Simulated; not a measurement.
**Quasiparticle gap of TeWS (2H monolayer (Janus))**

How far does one-shot GW move the HSE06 gap of TeWS (2H monolayer (Janus))?

Method: HSE06, then G0W0 on it, plane waves, PAW, in the unnamed code.

**1. Set-up**

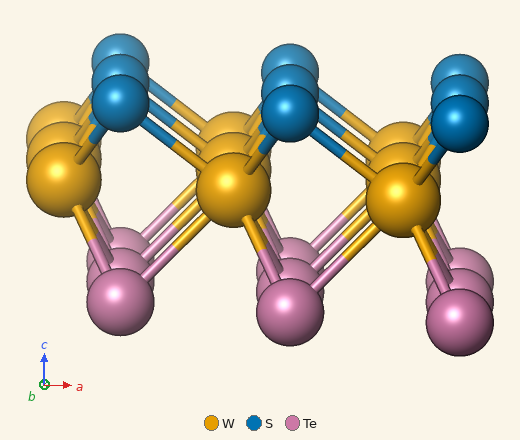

The cell as given, nearly edge on (tungsten orange, sulfur blue, tellurium pink). 3×3×1 cells are drawn.

The cell holds 3 atoms: 1 W, 1 S and 1 Te. Its edges and angles: a = 3.317 Å, b = 3.317 Å, c = 30.000 Å, α = 90.0°, β = 90.0°, γ = 120.0°. Vacuum lies along c.

The structure was relaxed with PBEsol. The runs that relaxed it are not among those shown. Spin-orbit coupling is left out unless a step names it. The Coulomb interaction is cut off across the vacuum.

**2. HSE06 levels on the mesh and at the corners of the zone**

HSE06 mixes in a quarter of exact exchange at short range. Exchange couples all pairs of k points, which makes a full band path dear, so levels are read on the mesh and at chosen points.

This step: DFT, HSE06, plane waves, PAW; PAW set soft_1.

Contents of input.yaml:

```yaml
crystal:
  lattice:
    - [3.3167093228, 0.0, 0.0]
    - [-1.6583546614, 2.8723545305, 0.0]
    - [0.0, 0.0, 30.0]
  atoms:
    - { symbol: W, position: [0.3333333333, 0.6666666667, 0.5071411286] }
    - { symbol: S, position: [0.6666666667, 0.3333333333, 0.5563709437] }
    - { symbol: Te, position: [0.6666666667, 0.3333333333, 0.4436290563] }
  periodic: [true, true, false]
kpoints:
  mp_grid: { grid: [6, 6, 1] }
  band_path:
    path:
      - [0.0, 0.0, 0.0]
      - [0.5, 0.0, 0.0]
      - [0.3333333333, 0.3333333333, 0.0]
      - [0.2, 0.2, 0.0]
    npoints: 1
hamiltonian:
  xc: hse06
  pseudopotentials: { kind: paw, paw: { folder: soft_1 } }
scf:
  occupations: { method: fixed }
  n_extra_bands: 5
  convergence: { dr2_threshold: 1.0e-10 }
output:
  eigenvalues: true
```

Command:

```
$ dft run input.yaml --threads 4 --pin off --max-ram 17510MiB --backend cpu --events-out ev --progress --plain --runs-dir out
```

Numbers of over 12 decimals in the logs are rounded to 6 here.

The program printed:

```text
scf.n_extra_bands = 5 over 18 filled bands (N_el = 36.0): the run solves 23 bands
Engine: dft, aarch64-unknown-linux-gnu
Pseudopotentials: kind: paw
Pseudopotential: W, paw, valence charge 14, recommended cutoff 420 eV (normal), soft_1/W.paw
Pseudopotential: S, paw, valence charge 6, recommended cutoff 420 eV (normal), soft_1/S.paw
Pseudopotential: Te, paw, valence charge 16, recommended cutoff 420 eV (normal), soft_1/Te.paw
Functional definition: HSE06
  parameter a = 0.25
  parameter omega = 0.11/bohr
  exchange = pbe_x - a*pbe_x_sr(omega) + a*exact_x_sr(omega)
  correlation = pbe_c
davidson cushion auto → on  (no smearing: the cushion is to keep the highest requested band from converging to the state above it; pin scf.eigensolver.cushion to override)
Crystal: 3 atoms, lattice volume = 285.803 Å³
Basis set: ecut = 420 eV, 5657 PW (Γ)
Bands: 23, of which v1, the nominal top of the filled ones, is band 18 counted from 1 (17 counted from 0)
Symmetry: 6 space group operations
Space group: P3m1 (ITA 156), of the structure as read, at distance tolerance 6.6e-5 Å
k-points: 7 of 36 (time reversal used)
Non-local potential: W, projectors of the file, l = 0: 3, l = 1: 2, l = 2: 2, l = 3: 1
Non-local potential: S, projectors of the file, l = 0: 2, l = 1: 2, l = 2: 1
Non-local potential: Te, projectors of the file, l = 0: 2, l = 1: 2, l = 2: 2, l = 3: 1
PAW form: soft (Blöchl's): semilocal exchange-correlation on the pseudo side does not see the compensation charge
PAW frozen core: W, regenerated for the run's functional, and the local potential with it (the file was generated under x = pbe(κ = 0.804, μ = 0.219515), c = pbe(β = 0.066725))
PAW frozen core: S, regenerated for the run's functional, and the local potential with it (the file was generated under x = pbe(κ = 0.804, μ = 0.219515), c = pbe(β = 0.066725))
PAW frozen core: Te, regenerated for the run's functional, and the local potential with it (the file was generated under x = pbe(κ = 0.804, μ = 0.219515), c = pbe(β = 0.066725))
PAW one-centre angular grid: W, 590 points (default); XC on 64 Gauss nodes
PAW one-centre angular grid: S, 110 points (default); XC on 64 Gauss nodes
PAW one-centre angular grid: Te, 590 points (default); XC on 64 Gauss nodes
Initial density: superposition of atomic densities (neutral atoms: chi_scale 0, normalization atom)
Initial wavefunctions: pseudopotential atomic-orbital guess
Functional: x = pbe(κ = 0.804, μ = 0.219515), c = pbe(β = 0.066725), warm-up for x = pbe(κ = 0.804, μ = 0.219515) + 0.25 (exact − pbe) at short range (hse, ω = 0.207870 Å⁻¹), c = pbe(β = 0.066725); HSE06 as pw.x's `hse` composes it (authors' and Libxc's form: `xc: wpbeh`)
iter 1 solved again at ethr=9.06e-3 eV; its pass at ethr=1.00e-1 eV (dr2=3.26e0 eV) is discarded
SCF iter   1: F=—  HF=-18269.627755 eV  |F-HF|=—  |Δ(HF+E_count)|=         —  Δρ=1.78e-2  dr2=3.41e0  ethr=9.06e-3  ⟨swp⟩=3.9  Hψ=879  notcnv=0
preconditioner: auto → none  [insulator: Δε(μ)=1.443 eV  Ē_g=8.804 eV  n_scr=18 (ndim 8)  ℏωp=9.3 eV  f_vac=0.748]
SCF iter   2: F=—  HF=-18275.182384 eV  |F-HF|=—  |Δ(HF+E_count)|=    5.55e0  Δρ=4.14e-2  dr2=1.64e2  ethr=9.06e-3  ⟨swp⟩=8.0  Hψ=580  notcnv=0  defer=11  recentre
SCF iter   3: F=—  HF=-18269.482044 eV  |F-HF|=—  |Δ(HF+E_count)|=    5.70e0  Δρ=1.48e-2  dr2=2.76e0  ethr=9.06e-3  ⟨swp⟩=6.0  Hψ=493  notcnv=0  defer=1
SCF iter   4: F=—  HF=-18269.277550 eV  |F-HF|=—  |Δ(HF+E_count)|=   2.04e-1  Δρ=1.24e-2  dr2=8.44e-1  ethr=7.66e-3  ⟨swp⟩=2.0  Hψ=357  notcnv=0
iter 5 solved again at ethr=1.88e-4 eV; its pass at ethr=2.34e-3 eV (dr2=6.76e-2 eV) is discarded
SCF iter   5: F=—  HF=-18269.131955 eV  |F-HF|=—  |Δ(HF+E_count)|=   1.46e-1  Δρ=5.26e-3  dr2=6.72e-2  ethr=1.88e-4  ⟨swp⟩=3.4  Hψ=800  notcnv=0
SCF iter   6: F=—  HF=-18269.122998 eV  |F-HF|=—  |Δ(HF+E_count)|=   8.96e-3  Δρ=2.68e-3  dr2=3.44e-2  ethr=1.87e-4  ⟨swp⟩=3.0  Hψ=368  notcnv=0
SCF iter   7: F=—  HF=-18269.119333 eV  |F-HF|=—  |Δ(HF+E_count)|=   3.67e-3  Δρ=6.97e-4  dr2=2.27e-3  ethr=9.55e-5  ⟨swp⟩=3.9  Hψ=387  notcnv=0
SCF iter   8: F=—  HF=-18269.119216 eV  |F-HF|=—  |Δ(HF+E_count)|=   1.17e-4  Δρ=3.88e-4  dr2=1.21e-3  ethr=6.30e-6  ⟨swp⟩=4.0  Hψ=443  notcnv=0
[...]
SCF 1 stopped early in 9 iterations: F = -18269.119053 eV  dr2 = 1.79e-4
  greatest PAW one-centre occupation: 0.999 electrons in one spin orbital (limit 2), on the W atom at site 0 (counted from 0), in its partial waves of l = 0
Initial density: handed on by an earlier stage of this run
Initial wavefunctions: those handed on with the density
Functional: x = pbe(κ = 0.804, μ = 0.219515) + 0.25 (exact − pbe) at short range (hse, ω = 0.207870 Å⁻¹), c = pbe(β = 0.066725); HSE06 as pw.x's `hse` composes it (authors' and Libxc's form: `xc: wpbeh`)
Exchange kernel: α = 0.2500, screened, ω = 0.2079 Å⁻¹, Wigner–Seitz truncation, v(0) = 1045.3297 eV·Å³, q-mesh 6×6×1, nearest image of the exchange supercell L = 19.90 Å, pair-density grid 18×18×128, without the augmentation charges, whose exchange is taken in its separable form by FFT convolution over the k-point mesh (sized by the pseudopotential files, 20×20×216 at the most), smooth part of the exact exchange by density-matrix convolution
Frozen-core exchange: fock
[...]
preconditioner: auto → none  [insulator: Δε(μ)=1.888 eV  Ē_g=9.754 eV  n_scr=18 (ndim 8)  ℏωp=9.3 eV  f_vac=0.754]
[...]
SCF iter  10: F=-18274.992347 eV  HF=-18274.992347 eV  |F-HF|=1.99e-8  |Δ(HF+E_count)|=   1.11e-6  Δρ=4.20e-6  dr2=1.59e-6  ethr=2.72e-8  ⟨swp⟩=4.1  Hψ=402  notcnv=0  defer=3
SCF 2 stopped early in 10 iterations: F = -18274.992347 eV  dr2 = 1.59e-6
  greatest PAW one-centre occupation: 1.000 electrons in one spin orbital (limit 2), on the W atom at site 0 (counted from 0), in its partial waves of l = 0
hybrid outer 1: dexx = +7.323e-3 eV, tail = 2.79e-5 eV
Exchange kernel: α = 0.2500, screened, ω = 0.2079 Å⁻¹, Wigner–Seitz truncation, v(0) = 1045.3297 eV·Å³, q-mesh 6×6×1, nearest image of the exchange supercell L = 19.90 Å, pair-density grid 18×18×128, without the augmentation charges, whose exchange is taken in its separable form by FFT convolution over the k-point mesh (sized by the pseudopotential files, 20×20×216 at the most), smooth part of the exact exchange by density-matrix convolution
Frozen-core exchange: fock
SCF iter   1: F=—  HF=-18274.992378 eV  |F-HF|=—  |Δ(HF+E_count)|=         —  Δρ=2.39e-5  dr2=1.20e-6  ethr=3.87e-7  ⟨swp⟩=4.0  Hψ=382  notcnv=0
preconditioner: auto → none  [insulator: Δε(μ)=1.889 eV  Ē_g=9.728 eV  n_scr=18 (ndim 8)  ℏωp=9.3 eV  f_vac=0.755]
SCF iter   2: F=—  HF=-18274.992378 eV  |F-HF|=—  |Δ(HF+E_count)|=   2.83e-8  Δρ=1.17e-5  dr2=1.88e-7  ethr=2.57e-9  ⟨swp⟩=5.4  Hψ=535  notcnv=0  defer=2
SCF iter   3: F=—  HF=-18274.992378 eV  |F-HF|=—  |Δ(HF+E_count)|=   2.49e-7  Δρ=2.95e-6  dr2=1.73e-7  ethr=4.15e-10  ⟨swp⟩=5.0  Hψ=478  notcnv=0  defer=5
SCF iter   4: F=—  HF=-18274.992378 eV  |F-HF|=—  |Δ(HF+E_count)|=   1.91e-8  Δρ=8.51e-7  dr2=2.70e-8  ethr=4.15e-10  ⟨swp⟩=3.9  Hψ=416  notcnv=0  defer=2
iter 5 solved again at ethr=1.33e-12 eV; its pass at ethr=6.42e-11 eV (dr2=4.79e-10 eV) is discarded
SCF iter   5: F=—  HF=-18274.992378 eV  |F-HF|=—  |Δ(HF+E_count)|=   2.50e-9  Δρ=2.08e-7  dr2=9.20e-10  ethr=1.37e-12 (applied; sched 1.33e-12)  ⟨swp⟩=4.4  Hψ=894  notcnv=0  defer=1
eigensolver tolerance schedule: the retry pair's looser diagonalisation over-reported the residual by 0.19 of it (diagonalisation noise at 0.19 of the residual, at the tolerance the schedule requests for it); recorded, not acted on — ethr = c·dr2/N_el stays at c = 1.0e-1
SCF iter   6: F=—  HF=-18274.992378 eV  |F-HF|=—  |Δ(HF+E_count)|=   4.32e-9  Δρ=3.39e-7  dr2=5.42e-10  ethr=1.65e-12 (applied; sched 1.12e-12)  ⟨swp⟩=6.4  Hψ=607  notcnv=0  defer=4
SCF iter   7: F=—  HF=-18274.992378 eV  |F-HF|=—  |Δ(HF+E_count)|=  8.00e-11  Δρ=1.03e-7  dr2=1.27e-10  ethr=1.22e-12 (applied; sched 1.12e-12)  ⟨swp⟩=3.9  Hψ=437  notcnv=0  defer=2
SCF iter   8: F=-18274.992378 eV  HF=-18274.992378 eV  |F-HF|=1.82e-11  |Δ(HF+E_count)|=  1.82e-11  Δρ=2.95e-8  dr2=3.74e-11  ethr=1.00e-12  ⟨swp⟩=3.3  Hψ=366  notcnv=0
SCF 3 converged in 8 iterations: F = -18274.992378 eV  dr2 = 3.74e-11
hybrid outer 2: dexx = +4.561e-7 eV, tail = 1.50e-8 eV, Δε = 1.28e-3 eV (about 3.93e-5 eV left of the loop's levels)
NSCF: frozen V_eff on 4 k-points
hybrid SCF converged: 2 outer / 18 inner (+9 warm-up), last move |dexx| = 4.56e-7 eV, tail = 1.50e-8 eV
Stability not checked: this state was not tested for a lower state beside it, because the functional holds exact exchange (a hybrid, or Hartree-Fock), whose exchange loop this test does not read (fock_operator; see scf.lower_state_search)
Free energy (F): -18274.992378 eV
Frozen-core exchange: fock
Harris-Foulkes:  -18274.992378 eV  (|F-HF|=1.82e-11)
Internal energy: -18274.992378 eV  (E = F + TS)
E sigma→0 (E₀):  -18274.992378 eV
Fermi energy:    -5.414454 eV
--- Per-component energies (eV) ---
  E_band       = -1091.561747
  E_kinetic    = 699.769179
  E_local      = -75187.982313  (includes V_loc(G=0)·N_el)
  E_nonlocal   = 75.852541
  E_hartree    = 37187.697495
  E_xc         = -383.281652
  E_vxc        = -332.610806  (∫ρ·V_xc dr)
  E_exx        = -97.270148  (= α·E_x^exact, valence–valence)
  E_paw        = -13862.304580  (= ΣΔE_a)
  E_vpaw       = -527.445722  (= ΣTr[D̂ρ^β])
  E_aug_tail   = 0.000234  (compensation charges beyond the density's cutoff)
  E_ewald      = 33295.724253
  E_core_change = -3.197386  (= ΣΔE_core)
  E_smearing   = -0.000000  (= −TS)
  E_closure    = -0.000000  (closes the sum)
  Σ components = -18274.992378   (vs F -18274.992378, Δ=-3.64e-12)
--- Band table (eV; the first three rows and the last of 7) ---
  k-point 0: bands = [... 14 lower, -8.5636, -6.4000, -6.4000, -5.4145, -1.9282, -1.9282, -1.3013, -0.8465, ... 1 higher]
  k-point 1: bands = [... 14 lower, -8.5174, -7.1959, -6.6982, -5.7537, -2.7287, -1.9862, -1.9619, -0.9224, ... 1 higher]
  k-point 2: bands = [... 14 lower, -8.8535, -7.9049, -6.6615, -6.4676, -3.2232, -2.5600, -1.2341, -0.3759, ... 1 higher]
  k-point 6: bands = [... 14 lower, -9.6111, -9.3918, -7.9684, -5.6770, -3.5046, -2.3160, -1.2166, 0.1358, ... 1 higher]
  the weakly bound empty levels are not read free of the cell's end (exact_exchange)
```

The job ended after 52 s (4 threads of Arm Neoverse V2, shared host; peak memory 3.9 GiB; 3.3 min of CPU time).

In the SCF lines HF is the Harris–Foulkes energy and dr2 the Hartree energy of the density residual, in eV; the loop may stop once dr2 is under the threshold and the program's other checks hold. Hψ counts applications of the Hamiltonian.

Numbers from this step:

| Item | Value |
| --- | --- |
| gap | 1.851 eV |
| valence top at | Γ |
| conduction bottom at | k = (0.200, 0.200, 0.000) |
| least direct gap | 2.172 eV |
| cell height | 30.00 Å |
| thickness between outer atoms | 3.382 Å |
| ionisation potential (top face) | 6.172 eV |
| electron affinity (top face) | 4.321 eV |
| exact-exchange fraction | 0.25 |

The gap is indirect, with the least direct gap 0.32 eV higher.

(Continued in part 2 of 2.)

[Paths, hosts, dates, memory and timing lines, banners, echoed tables and standing remarks are left out of the program output.]

[Logs are printed without paths, hosts, clocks, repeated set-up lines and the standing remarks that a program may print on its own settings, such as how far it seeks lower states.]

[Runs of the session that timed out or met a known fault of the program may be left out.]

[Cells called generated may have been cut or substituted from an entry of the Crystallography Open Database or the Materials Project.]

[Hosts, paths, dates, database ids (printed as entryN), source tags and the programs' standing remarks are cut or masked in the printed files.]
